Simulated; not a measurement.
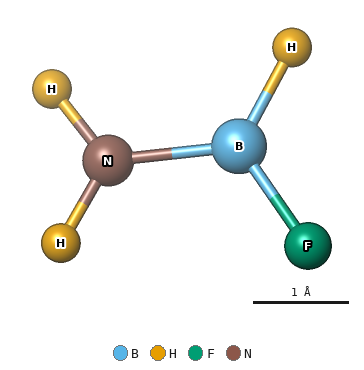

Fig. 1: The starting structure (ball-and-stick view, seen at a tilt). Bond lengths as drawn: B–F 1.35 Å, B–H 1.20 Å, B–N 1.40 Å and H–N 1.02 Å.

# Run report: BNH$_{3}$F, molecular dynamics (part 1 of 2)

System: BNH$_{3}$F.
Method: RKS PBE/def2-mTZVP.

It belongs to a series of runs on one base structure; here: dynamics from the start.

The input
```yaml
crystal:
  periodic: [false, false, false]
  atoms:
    - { symbol: B, position_ang: [-0.069339, -0.017781, -0.029289] }
    - { symbol: H, position_ang: [0.000143, -0.450817, 1.088598] }
    - { symbol: F, position_ang: [1.050766, 0.467028, -0.614917] }
    - { symbol: "N", position_ang: [-1.275564, -0.00283, -0.737297] }
    - { symbol: H, position_ang: [-2.144634, -0.353336, -0.347029] }
    - { symbol: H, position_ang: [-1.363171, 0.357736, -1.685066] }
basis:
  gaussian: { orbitals: def2-mTZVP }
hamiltonian:
  xc: pbe
md:
  timestep: 0.5
  n_steps: 127
  ensemble: nvt_langevin
  temperature: 500.0
  initial_velocities: maxwell_boltzmann
  seed: 380149
  friction: 0.01
```

Launch command:
```bash
dft run input.yaml --threads 1 --pin off --max-ram 2048MiB --backend cpu --events-out ev --progress --plain --runs-dir out
```

Output
```
Engine: dft, aarch64-unknown-linux-gnu
Functional definition: PBE
  parameter kappa = 0.804
  parameter beta = 0.06672455060314922
  exchange = pbe_x(kappa = kappa, mu = beta*pi^2/3)
  correlation = pbe_c(beta = beta)
587 factors; their error is unknown
mean field evaluation 1: about -4922.2778 eV, gradient 7.0e1 eV
mean field evaluation 2: about -4900.1378 eV, gradient 1.1e2 eV
mean field evaluation 4: about -4930.7972 eV, gradient 1.2e1 eV
mean field evaluation 8: about -4930.9718 eV, gradient 1.6e-1 eV
mean field -4930.97185817 eV, -181.2098734549 hartree, gradient 2.5e-5 eV, S^2 0.000000; 0 other end points of the search recorded, 0 dependent functions left out
the calculation of the forces begins
reference -4930.97189283 eV, -181.2098747288 hartree; 12, 12 occupied and 54, 54 virtual orbitals, 587 factors
md step     0: t =     0.00 fs  T =   416.7 K  F+E_penalty+E_count = -4930.97185817 eV  E_kin = 0.323150 eV  (24 SCF iters)
these checks for a lower state are left out or cut short: starts, cluster_reference, orbital_swaps, neighbouring_geometries, increment
587 factors; their error is unknown
mean field evaluation 16: about -4930.9775 eV, gradient 1.1e0 eV
mean field -4930.96250566 eV, -181.2095297565 hartree, gradient 1.2e-5 eV, S^2 0.000000; 0 other end points of the search recorded, 0 dependent functions left out
the calculation of the forces begins
reference -4930.96254034 eV, -181.2095310310 hartree; 12, 12 occupied and 54, 54 virtual orbitals, 587 factors
md step     1: t =     0.50 fs  T =   391.8 K  F+E_penalty+E_count = -4930.96250566 eV  E_kin = 0.303844 eV  (31 SCF iters)
[... from here on the SCF iterations and repeated set-up lines of each step are left out, up to the last step ...]
md step     2: t =     1.00 fs  T =   340.0 K  F+E_penalty+E_count = -4930.93854972 eV  E_kin = 0.263697 eV  (30 SCF iters)
md step     3: t =     1.50 fs  T =   301.1 K  F+E_penalty+E_count = -4930.90684821 eV  E_kin = 0.233512 eV  (31 SCF iters)
md step     4: t =     2.00 fs  T =   229.7 K  F+E_penalty+E_count = -4930.87444608 eV  E_kin = 0.178109 eV  (31 SCF iters)
md step     5: t =     2.50 fs  T =   211.9 K  F+E_penalty+E_count = -4930.84789091 eV  E_kin = 0.164328 eV  (31 SCF iters)
md step     6: t =     3.00 fs  T =   163.5 K  F+E_penalty+E_count = -4930.82655422 eV  E_kin = 0.126802 eV  (31 SCF iters)
md step     7: t =     3.50 fs  T =   170.7 K  F+E_penalty+E_count = -4930.80941938 eV  E_kin = 0.132368 eV  (30 SCF iters)
md step     8: t =     4.00 fs  T =   164.4 K  F+E_penalty+E_count = -4930.79681817 eV  E_kin = 0.127486 eV  (30 SCF iters)
md step     9: t =     4.50 fs  T =   170.3 K  F+E_penalty+E_count = -4930.78575865 eV  E_kin = 0.132062 eV  (30 SCF iters)
md step    10: t =     5.00 fs  T =   149.7 K  F+E_penalty+E_count = -4930.77407832 eV  E_kin = 0.116077 eV  (31 SCF iters)
md step    11: t =     5.50 fs  T =   139.2 K  F+E_penalty+E_count = -4930.76043029 eV  E_kin = 0.107931 eV  (30 SCF iters)
md step    12: t =     6.00 fs  T =   111.4 K  F+E_penalty+E_count = -4930.74437360 eV  E_kin = 0.086395 eV  (31 SCF iters)
md step    13: t =     6.50 fs  T =    77.1 K  F+E_penalty+E_count = -4930.73096075 eV  E_kin = 0.059814 eV  (31 SCF iters)
md step    14: t =     7.00 fs  T =    83.8 K  F+E_penalty+E_count = -4930.72554555 eV  E_kin = 0.064959 eV  (31 SCF iters)
md step    15: t =     7.50 fs  T =   108.5 K  F+E_penalty+E_count = -4930.73378432 eV  E_kin = 0.084166 eV  (26 SCF iters)
md step    16: t =     8.00 fs  T =   145.8 K  F+E_penalty+E_count = -4930.75449836 eV  E_kin = 0.113058 eV  (31 SCF iters)
md step    17: t =     8.50 fs  T =   157.6 K  F+E_penalty+E_count = -4930.78026048 eV  E_kin = 0.122255 eV  (30 SCF iters)
md step    18: t =     9.00 fs  T =   186.5 K  F+E_penalty+E_count = -4930.80617015 eV  E_kin = 0.144635 eV  (30 SCF iters)
md step    19: t =     9.50 fs  T =   195.8 K  F+E_penalty+E_count = -4930.82717350 eV  E_kin = 0.151835 eV  (30 SCF iters)
md step    20: t =    10.00 fs  T =   233.8 K  F+E_penalty+E_count = -4930.84121530 eV  E_kin = 0.181315 eV  (31 SCF iters)
md step    21: t =    10.50 fs  T =   248.7 K  F+E_penalty+E_count = -4930.85004496 eV  E_kin = 0.192892 eV  (31 SCF iters)
md step    22: t =    11.00 fs  T =   258.8 K  F+E_penalty+E_count = -4930.85841411 eV  E_kin = 0.200747 eV  (30 SCF iters)
md step    23: t =    11.50 fs  T =   315.3 K  F+E_penalty+E_count = -4930.87057782 eV  E_kin = 0.244565 eV  (30 SCF iters)
md step    24: t =    12.00 fs  T =   302.0 K  F+E_penalty+E_count = -4930.88463203 eV  E_kin = 0.234206 eV  (30 SCF iters)
md step    25: t =    12.50 fs  T =   322.0 K  F+E_penalty+E_count = -4930.89951882 eV  E_kin = 0.249757 eV  (30 SCF iters)
md step    26: t =    13.00 fs  T =   339.5 K  F+E_penalty+E_count = -4930.91280887 eV  E_kin = 0.263338 eV  (30 SCF iters)
md step    27: t =    13.50 fs  T =   350.3 K  F+E_penalty+E_count = -4930.92132559 eV  E_kin = 0.271705 eV  (30 SCF iters)
md step    28: t =    14.00 fs  T =   339.2 K  F+E_penalty+E_count = -4930.92198622 eV  E_kin = 0.263037 eV  (30 SCF iters)
md step    29: t =    14.50 fs  T =   315.8 K  F+E_penalty+E_count = -4930.91262874 eV  E_kin = 0.244884 eV  (29 SCF iters)
md step    30: t =    15.00 fs  T =   281.8 K  F+E_penalty+E_count = -4930.89362766 eV  E_kin = 0.218544 eV  (31 SCF iters)
md step    31: t =    15.50 fs  T =   248.9 K  F+E_penalty+E_count = -4930.86647906 eV  E_kin = 0.193040 eV  (30 SCF iters)
md step    32: t =    16.00 fs  T =   217.6 K  F+E_penalty+E_count = -4930.83439260 eV  E_kin = 0.168727 eV  (30 SCF iters)
md step    33: t =    16.50 fs  T =   180.1 K  F+E_penalty+E_count = -4930.80327207 eV  E_kin = 0.139696 eV  (26 SCF iters)
md step    34: t =    17.00 fs  T =   168.3 K  F+E_penalty+E_count = -4930.77903022 eV  E_kin = 0.130516 eV  (30 SCF iters)
md step    35: t =    17.50 fs  T =   160.3 K  F+E_penalty+E_count = -4930.76717548 eV  E_kin = 0.124319 eV  (30 SCF iters)
md step    36: t =    18.00 fs  T =   152.9 K  F+E_penalty+E_count = -4930.76506039 eV  E_kin = 0.118561 eV  (31 SCF iters)
md step    37: t =    18.50 fs  T =   162.0 K  F+E_penalty+E_count = -4930.77016432 eV  E_kin = 0.125673 eV  (30 SCF iters)
md step    38: t =    19.00 fs  T =   171.6 K  F+E_penalty+E_count = -4930.77808578 eV  E_kin = 0.133116 eV  (31 SCF iters)
md step    39: t =    19.50 fs  T =   204.4 K  F+E_penalty+E_count = -4930.78287420 eV  E_kin = 0.158523 eV  (31 SCF iters)
md step    40: t =    20.00 fs  T =   246.8 K  F+E_penalty+E_count = -4930.78286690 eV  E_kin = 0.191436 eV  (30 SCF iters)
md step    41: t =    20.50 fs  T =   215.2 K  F+E_penalty+E_count = -4930.77606090 eV  E_kin = 0.166877 eV  (30 SCF iters)
md step    42: t =    21.00 fs  T =   201.0 K  F+E_penalty+E_count = -4930.76506996 eV  E_kin = 0.155886 eV  (31 SCF iters)
md step    43: t =    21.50 fs  T =   166.5 K  F+E_penalty+E_count = -4930.75221396 eV  E_kin = 0.129114 eV  (31 SCF iters)
md step    44: t =    22.00 fs  T =   154.2 K  F+E_penalty+E_count = -4930.74090732 eV  E_kin = 0.119614 eV  (31 SCF iters)
md step    45: t =    22.50 fs  T =   163.0 K  F+E_penalty+E_count = -4930.73636504 eV  E_kin = 0.126451 eV  (31 SCF iters)
md step    46: t =    23.00 fs  T =   187.7 K  F+E_penalty+E_count = -4930.74246121 eV  E_kin = 0.145588 eV  (29 SCF iters)
md step    47: t =    23.50 fs  T =   256.7 K  F+E_penalty+E_count = -4930.75564616 eV  E_kin = 0.199069 eV  (31 SCF iters)
md step    48: t =    24.00 fs  T =   259.4 K  F+E_penalty+E_count = -4930.77044821 eV  E_kin = 0.201143 eV  (30 SCF iters)
md step    49: t =    24.50 fs  T =   273.4 K  F+E_penalty+E_count = -4930.78579611 eV  E_kin = 0.212060 eV  (31 SCF iters)
md step    50: t =    25.00 fs  T =   295.8 K  F+E_penalty+E_count = -4930.79890437 eV  E_kin = 0.229448 eV  (30 SCF iters)
md step    51: t =    25.50 fs  T =   281.0 K  F+E_penalty+E_count = -4930.80641609 eV  E_kin = 0.217946 eV  (25 SCF iters)
md step    52: t =    26.00 fs  T =   300.1 K  F+E_penalty+E_count = -4930.80886506 eV  E_kin = 0.232757 eV  (29 SCF iters)
md step    53: t =    26.50 fs  T =   293.9 K  F+E_penalty+E_count = -4930.80935250 eV  E_kin = 0.227929 eV  (30 SCF iters)
md step    54: t =    27.00 fs  T =   297.9 K  F+E_penalty+E_count = -4930.81189512 eV  E_kin = 0.231019 eV  (30 SCF iters)
md step    55: t =    27.50 fs  T =   291.9 K  F+E_penalty+E_count = -4930.81887112 eV  E_kin = 0.226418 eV  (30 SCF iters)
md step    56: t =    28.00 fs  T =   280.7 K  F+E_penalty+E_count = -4930.82906922 eV  E_kin = 0.217719 eV  (30 SCF iters)
md step    57: t =    28.50 fs  T =   308.1 K  F+E_penalty+E_count = -4930.83878634 eV  E_kin = 0.238948 eV  (30 SCF iters)
md step    58: t =    29.00 fs  T =   319.6 K  F+E_penalty+E_count = -4930.84564351 eV  E_kin = 0.247881 eV  (30 SCF iters)
md step    59: t =    29.50 fs  T =   335.1 K  F+E_penalty+E_count = -4930.84682468 eV  E_kin = 0.259864 eV  (31 SCF iters)
md step    60: t =    30.00 fs  T =   309.7 K  F+E_penalty+E_count = -4930.83727603 eV  E_kin = 0.240222 eV  (31 SCF iters)
md step    61: t =    30.50 fs  T =   277.8 K  F+E_penalty+E_count = -4930.81982103 eV  E_kin = 0.215447 eV  (30 SCF iters)
md step    62: t =    31.00 fs  T =   269.9 K  F+E_penalty+E_count = -4930.80137470 eV  E_kin = 0.209359 eV  (28 SCF iters)
md step    63: t =    31.50 fs  T =   234.9 K  F+E_penalty+E_count = -4930.78519446 eV  E_kin = 0.182204 eV  (29 SCF iters)
md step    64: t =    32.00 fs  T =   231.5 K  F+E_penalty+E_count = -4930.77776759 eV  E_kin = 0.179555 eV  (29 SCF iters)
md step    65: t =    32.50 fs  T =   234.8 K  F+E_penalty+E_count = -4930.78484029 eV  E_kin = 0.182129 eV  (29 SCF iters)
md step    66: t =    33.00 fs  T =   260.3 K  F+E_penalty+E_count = -4930.80360545 eV  E_kin = 0.201885 eV  (31 SCF iters)
md step    67: t =    33.50 fs  T =   278.4 K  F+E_penalty+E_count = -4930.82619611 eV  E_kin = 0.215913 eV  (30 SCF iters)
md step    68: t =    34.00 fs  T =   300.7 K  F+E_penalty+E_count = -4930.84609361 eV  E_kin = 0.233180 eV  (25 SCF iters)
md step    69: t =    34.50 fs  T =   324.6 K  F+E_penalty+E_count = -4930.85726686 eV  E_kin = 0.251743 eV  (30 SCF iters)
md step    70: t =    35.00 fs  T =   326.0 K  F+E_penalty+E_count = -4930.85705303 eV  E_kin = 0.252870 eV  (30 SCF iters)
md step    71: t =    35.50 fs  T =   300.8 K  F+E_penalty+E_count = -4930.84843551 eV  E_kin = 0.233253 eV  (30 SCF iters)
md step    72: t =    36.00 fs  T =   296.5 K  F+E_penalty+E_count = -4930.83792506 eV  E_kin = 0.229922 eV  (31 SCF iters)
md step    73: t =    36.50 fs  T =   261.4 K  F+E_penalty+E_count = -4930.83011821 eV  E_kin = 0.202731 eV  (30 SCF iters)
md step    74: t =    37.00 fs  T =   266.6 K  F+E_penalty+E_count = -4930.82762871 eV  E_kin = 0.206786 eV  (30 SCF iters)
md step    75: t =    37.50 fs  T =   241.0 K  F+E_penalty+E_count = -4930.82918044 eV  E_kin = 0.186885 eV  (29 SCF iters)
md step    76: t =    38.00 fs  T =   268.5 K  F+E_penalty+E_count = -4930.83463183 eV  E_kin = 0.208241 eV  (30 SCF iters)
md step    77: t =    38.50 fs  T =   306.3 K  F+E_penalty+E_count = -4930.83966229 eV  E_kin = 0.237562 eV  (30 SCF iters)
md step    78: t =    39.00 fs  T =   301.9 K  F+E_penalty+E_count = -4930.83858986 eV  E_kin = 0.234130 eV  (30 SCF iters)
md step    79: t =    39.50 fs  T =   318.8 K  F+E_penalty+E_count = -4930.83185855 eV  E_kin = 0.247214 eV  (30 SCF iters)
md step    80: t =    40.00 fs  T =   285.0 K  F+E_penalty+E_count = -4930.82159323 eV  E_kin = 0.221062 eV  (31 SCF iters)
md step    81: t =    40.50 fs  T =   265.3 K  F+E_penalty+E_count = -4930.81198413 eV  E_kin = 0.205747 eV  (30 SCF iters)
md step    82: t =    41.00 fs  T =   264.5 K  F+E_penalty+E_count = -4930.80749955 eV  E_kin = 0.205137 eV  (31 SCF iters)
md step    83: t =    41.50 fs  T =   279.8 K  F+E_penalty+E_count = -4930.80968275 eV  E_kin = 0.216977 eV  (31 SCF iters)
md step    84: t =    42.00 fs  T =   297.3 K  F+E_penalty+E_count = -4930.81724481 eV  E_kin = 0.230551 eV  (31 SCF iters)
md step    85: t =    42.50 fs  T =   362.5 K  F+E_penalty+E_count = -4930.82511050 eV  E_kin = 0.281140 eV  (26 SCF iters)
md step    86: t =    43.00 fs  T =   365.0 K  F+E_penalty+E_count = -4930.82966115 eV  E_kin = 0.283046 eV  (30 SCF iters)
md step    87: t =    43.50 fs  T =   361.9 K  F+E_penalty+E_count = -4930.83027350 eV  E_kin = 0.280678 eV  (31 SCF iters)
md step    88: t =    44.00 fs  T =   333.8 K  F+E_penalty+E_count = -4930.82761639 eV  E_kin = 0.258911 eV  (30 SCF iters)
md step    89: t =    44.50 fs  T =   343.8 K  F+E_penalty+E_count = -4930.82381745 eV  E_kin = 0.266621 eV  (30 SCF iters)
md step    90: t =    45.00 fs  T =   306.2 K  F+E_penalty+E_count = -4930.82138314 eV  E_kin = 0.237460 eV  (30 SCF iters)
md step    91: t =    45.50 fs  T =   290.4 K  F+E_penalty+E_count = -4930.82409217 eV  E_kin = 0.225215 eV  (29 SCF iters)
md step    92: t =    46.00 fs  T =   314.9 K  F+E_penalty+E_count = -4930.83166708 eV  E_kin = 0.244245 eV  (29 SCF iters)
md step    93: t =    46.50 fs  T =   315.4 K  F+E_penalty+E_count = -4930.83951699 eV  E_kin = 0.244626 eV  (30 SCF iters)
md step    94: t =    47.00 fs  T =   318.0 K  F+E_penalty+E_count = -4930.84572326 eV  E_kin = 0.246595 eV  (31 SCF iters)
md step    95: t =    47.50 fs  T =   329.3 K  F+E_penalty+E_count = -4930.84911699 eV  E_kin = 0.255405 eV  (30 SCF iters)
md step    96: t =    48.00 fs  T =   345.5 K  F+E_penalty+E_count = -4930.84668764 eV  E_kin = 0.267941 eV  (30 SCF iters)
md step    97: t =    48.50 fs  T =   316.5 K  F+E_penalty+E_count = -4930.83741182 eV  E_kin = 0.245469 eV  (30 SCF iters)
md step    98: t =    49.00 fs  T =   293.3 K  F+E_penalty+E_count = -4930.82206393 eV  E_kin = 0.227468 eV  (31 SCF iters)
md step    99: t =    49.50 fs  T =   287.6 K  F+E_penalty+E_count = -4930.80100910 eV  E_kin = 0.223028 eV  (30 SCF iters)
md step   100: t =    50.00 fs  T =   266.5 K  F+E_penalty+E_count = -4930.77882107 eV  E_kin = 0.206670 eV  (30 SCF iters)
md step   101: t =    50.50 fs  T =   249.0 K  F+E_penalty+E_count = -4930.76030567 eV  E_kin = 0.193110 eV  (31 SCF iters)
md step   102: t =    51.00 fs  T =   240.0 K  F+E_penalty+E_count = -4930.74909244 eV  E_kin = 0.186122 eV  (30 SCF iters)
md step   103: t =    51.50 fs  T =   251.9 K  F+E_penalty+E_count = -4930.74771527 eV  E_kin = 0.195358 eV  (25 SCF iters)
md step   104: t =    52.00 fs  T =   249.8 K  F+E_penalty+E_count = -4930.75502683 eV  E_kin = 0.193719 eV  (29 SCF iters)
md step   105: t =    52.50 fs  T =   268.4 K  F+E_penalty+E_count = -4930.76653189 eV  E_kin = 0.208140 eV  (30 SCF iters)
md step   106: t =    53.00 fs  T =   297.8 K  F+E_penalty+E_count = -4930.77537387 eV  E_kin = 0.230963 eV  (30 SCF iters)
md step   107: t =    53.50 fs  T =   296.8 K  F+E_penalty+E_count = -4930.77911742 eV  E_kin = 0.230222 eV  (30 SCF iters)
md step   108: t =    54.00 fs  T =   307.8 K  F+E_penalty+E_count = -4930.77818139 eV  E_kin = 0.238748 eV  (30 SCF iters)
md step   109: t =    54.50 fs  T =   318.4 K  F+E_penalty+E_count = -4930.77470106 eV  E_kin = 0.246926 eV  (31 SCF iters)
md step   110: t =    55.00 fs  T =   319.6 K  F+E_penalty+E_count = -4930.77218816 eV  E_kin = 0.247841 eV  (30 SCF iters)
md step   111: t =    55.50 fs  T =   328.5 K  F+E_penalty+E_count = -4930.77132249 eV  E_kin = 0.254734 eV  (31 SCF iters)
md step   112: t =    56.00 fs  T =   320.5 K  F+E_penalty+E_count = -4930.77247434 eV  E_kin = 0.248540 eV  (29 SCF iters)
md step   113: t =    56.50 fs  T =   324.7 K  F+E_penalty+E_count = -4930.77614050 eV  E_kin = 0.251851 eV  (30 SCF iters)
md step   114: t =    57.00 fs  T =   375.1 K  F+E_penalty+E_count = -4930.78329034 eV  E_kin = 0.290944 eV  (30 SCF iters)
md step   115: t =    57.50 fs  T =   396.1 K  F+E_penalty+E_count = -4930.79392662 eV  E_kin = 0.307165 eV  (31 SCF iters)
md step   116: t =    58.00 fs  T =   413.8 K  F+E_penalty+E_count = -4930.80609315 eV  E_kin = 0.320930 eV  (31 SCF iters)
md step   117: t =    58.50 fs  T =   401.9 K  F+E_penalty+E_count = -4930.81932544 eV  E_kin = 0.311661 eV  (31 SCF iters)
md step   118: t =    59.00 fs  T =   429.2 K  F+E_penalty+E_count = -4930.83269672 eV  E_kin = 0.332859 eV  (31 SCF iters)
md step   119: t =    59.50 fs  T =   457.1 K  F+E_penalty+E_count = -4930.84655500 eV  E_kin = 0.354531 eV  (29 SCF iters)
md step   120: t =    60.00 fs  T =   474.6 K  F+E_penalty+E_count = -4930.86007539 eV  E_kin = 0.368045 eV  (25 SCF iters)
md step   121: t =    60.50 fs  T =   465.0 K  F+E_penalty+E_count = -4930.87182898 eV  E_kin = 0.360639 eV  (31 SCF iters)
md step   122: t =    61.00 fs  T =   477.5 K  F+E_penalty+E_count = -4930.88300265 eV  E_kin = 0.370363 eV  (31 SCF iters)
md step   123: t =    61.50 fs  T =   500.6 K  F+E_penalty+E_count = -4930.89197499 eV  E_kin = 0.388241 eV  (31 SCF iters)
md step   124: t =    62.00 fs  T =   506.1 K  F+E_penalty+E_count = -4930.89513063 eV  E_kin = 0.392513 eV  (31 SCF iters)
md step   125: t =    62.50 fs  T =   546.2 K  F+E_penalty+E_count = -4930.89101772 eV  E_kin = 0.423592 eV  (29 SCF iters)
md step   126: t =    63.00 fs  T =   505.7 K  F+E_penalty+E_count = -4930.87898754 eV  E_kin = 0.392180 eV  (30 SCF iters)
these checks for a lower state are left out or cut short: starts, cluster_reference, orbital_swaps, neighbouring_geometries, increment
587 factors; their error is unknown
mean field -4930.85998298 eV, -181.2057621177 hartree, gradient 1.1e-5 eV, S^2 0.000000; 0 other end points of the search recorded, 0 dependent functions left out
the calculation of the forces begins
reference -4930.86001754 eV, -181.2057633875 hartree; 12, 12 occupied and 54, 54 virtual orbitals, 587 factors
587 factors; their error is unknown
mean field evaluation 1024: about -4922.1801 eV, gradient 6.9e1 eV
mean field -4930.85998298 eV, -181.2057621177 hartree, gradient 1.2e-5 eV, S^2 0.000000; 1 other end points of the search recorded, 0 dependent functions left out
the calculation of the forces begins
reference -4930.86001754 eV, -181.2057633875 hartree; 12, 12 occupied and 54, 54 virtual orbitals, 587 factors
md step   127: t =    63.50 fs  T =   497.9 K  F+E_penalty+E_count = -4930.85998298 eV  E_kin = 0.386139 eV  (25 SCF iters)
```

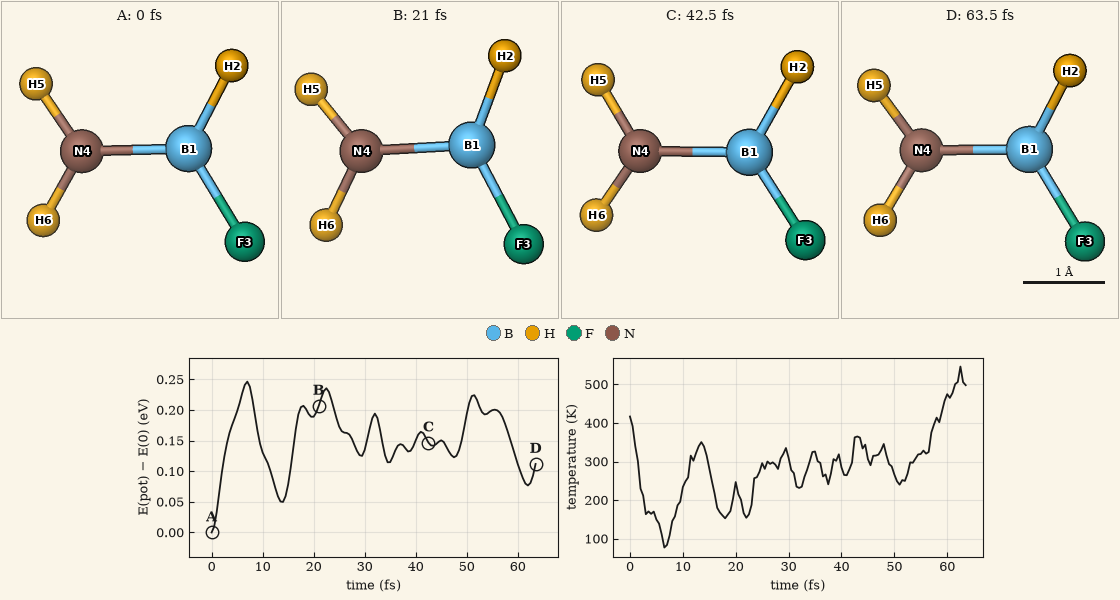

Fig. 2: Frames of the molecular dynamics (ball-and-stick, seen at an oblique angle) above the curves, on which the letters mark them. The trajectory kept here has 128 frames over 63.5 fs. The temperature starts at 417 K, ranges from 77 to 546 K and averages 333 K over the second half. The potential energy ends 0.112 eV above its first value. After an unweighted best fit of the last frame on the first, the root-mean-square displacement is 0.10 Å, and N4 has moved furthest (0.16 Å).

Cost: the PBE/def2-mTZVP dynamics run behind this (6 atoms in its input) needed 2.3 min of wall time on one thread of Arm Neoverse V2, with a peak memory of 0.1 GiB. The host was shared with other jobs. The program was a development build.
